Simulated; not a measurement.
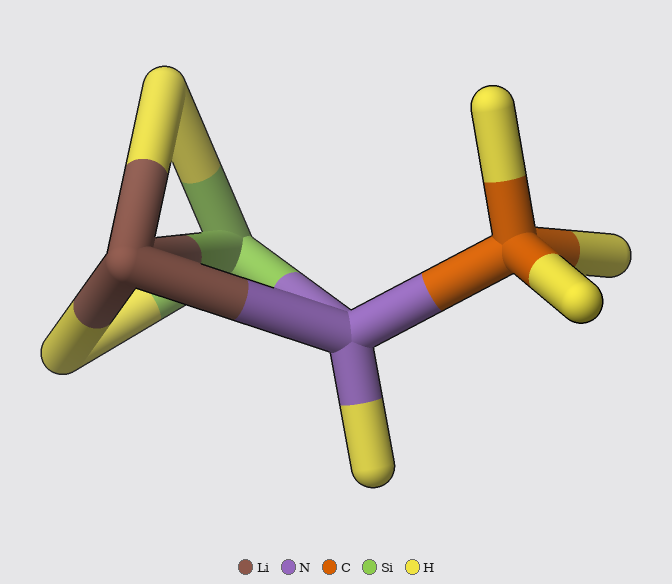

The computed structure is the end point of a PBE0-D4/def2-TZVP optimisation. No frequency run is at hand to confirm it as a minimum. Level of theory: RKS PBE0-D4/def2-TZVPP.

Computed properties:

The species is CH₆LiNSi.
- HOMO energy (Kohn–Sham orbital): −5.07 eV
- LUMO energy (Kohn–Sham orbital): −0.95 eV
- HOMO–LUMO gap: 4.12 eV
- dispersion correction: −15.6 kJ/mol

Time and hardware: the PBE0-D4/def2-TZVPP run behind this (10 atoms in its input) took 3.3 s on 2 threads of Arm Neoverse V2. The host was shared, so the time is rough. The program was a development build.
